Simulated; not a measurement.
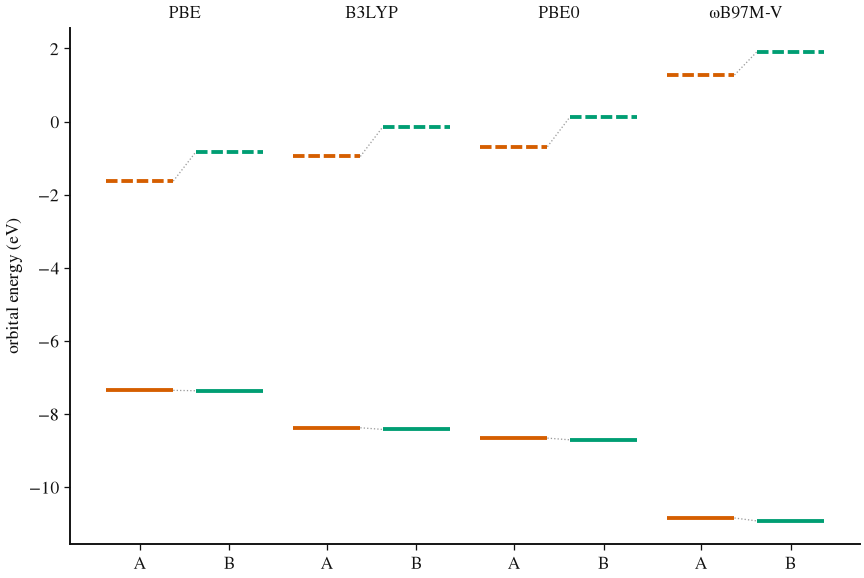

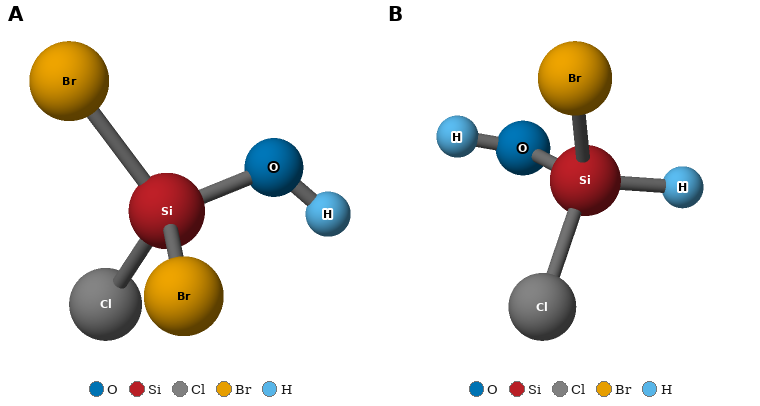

One change: A, SiHOBr₂Cl (SMILES O[Si](Cl)(Br)Br), becomes B, SiH₂OBrCl (SMILES O[Si@H](Cl)Br). Br on Si is replaced by H. HOMO (solid) and LUMO (dashed) computed in def2-TZVPP at PBE0-D4/def2-TZVP geometries, both minima by their frequencies, gas phase. Empty levels above zero depend strongly on the basis.

Question: What does the change do to HOMO and LUMO?

Answer: PBE: the HOMO hardly moves, the LUMO rises by 0.79 eV, and the separation goes from 5.73 to 6.53 eV. B3LYP: the HOMO falls by 0.05 eV, the LUMO rises by 0.81 eV, and the separation goes from 7.42 to 8.28 eV. PBE0: the HOMO falls by 0.05 eV, the LUMO rises by 0.81 eV, and the separation goes from 7.97 to 8.83 eV. ωB97M-V: the HOMO falls by 0.08 eV, the LUMO rises by 0.64 eV, and the separation goes from 12.12 to 12.84 eV.

Question: Do the functionals agree on the effect?

Answer: They agree on the direction for both levels; the HOMO shift lies between −0.08 and −0.01 eV and the LUMO shift between 0.64 and 0.81 eV, while the separations themselves differ by up to 6.4 eV between functionals.
